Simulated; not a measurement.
# Neighbours in CaS, shell by shell

CaS in the cubic space group Fm3̄m; a = 5.564 Å. Cell and atoms were relaxed with LDA.

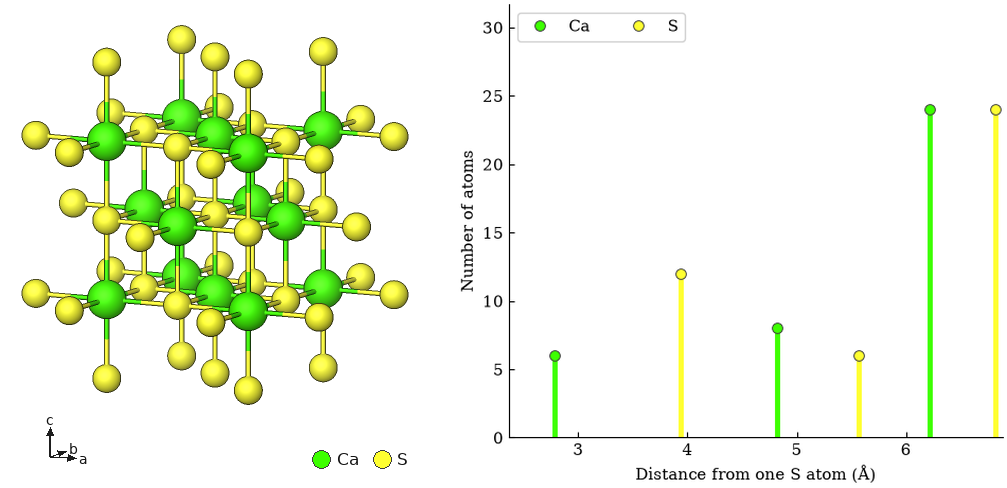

Counting outward from one S, the atoms come in shells: 6 Ca at 2.78 Å, 12 S at 3.93 Å, 8 Ca at 4.82 Å and 6 S at 5.56 Å. These are the distances at which a pair distribution function of the crystal peaks. The nearest other S atoms lie 3.93 Å away, 1.41 times as far as the first shell.

| distance (Å) | element | atoms |
| --- | --- | --- |
| 2.782 | Ca | 6 |
| 3.934 | S | 12 |
| 4.819 | Ca | 8 |
| 5.564 | S | 6 |
| 6.221 | Ca | 24 |
| 6.815 | S | 24 |

The run (cell relaxation, LDA, CaS, 2 atoms, k-mesh 9×9×9, cutoff 420 eV) took 2 s on 1 × NVIDIA GB200 with 12 threads of Arm Neoverse V2, shared host.
